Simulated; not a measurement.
# Which axis? Three views of LaP

LaP, hexagonal, space group P6₃/mmc (No. 194), a = 5.079 Å and c = 6.017 Å. The picture shows the structure after relaxing cell and atoms with PBE.

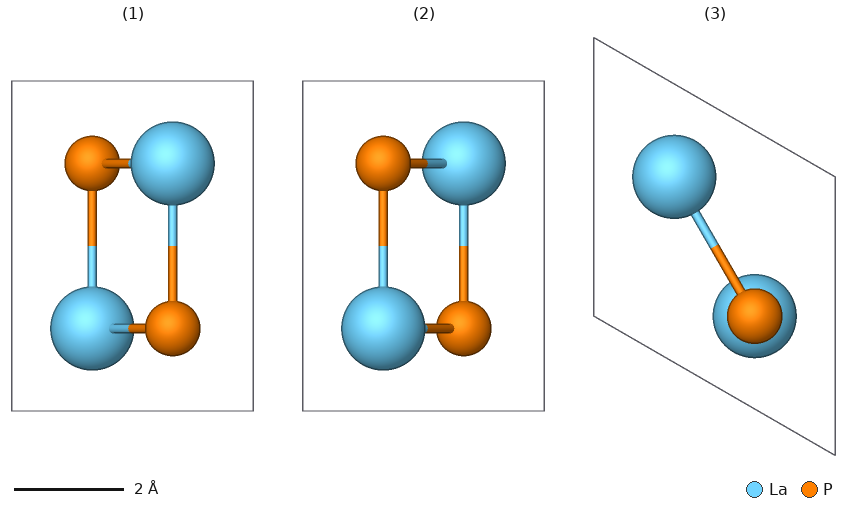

## Questions

1. Which panel looks down c?

## Answers

1. Panel (3). Down c the outline of a hexagonal cell is a rhombus with angles of 60° and 120°, 5.08 Å on a side. The other two show rectangles of 4.40 by 6.02 Å, since a and b make an angle of 120° and so one of them is seen foreshortened.

Atoms that lie behind one another merge in such a view: the 4 balls drawn show at 4 places down a, 4 places down b and 2 places down c.

This arrangement was built for the calculation; it isn't taken from a measured crystal.

Measured cost: 30 s on 4 threads of Arm Neoverse V1, shared host (cell relaxation, PBE, LaP, 4 atoms, k-mesh 6×6×4, cutoff 420 eV).
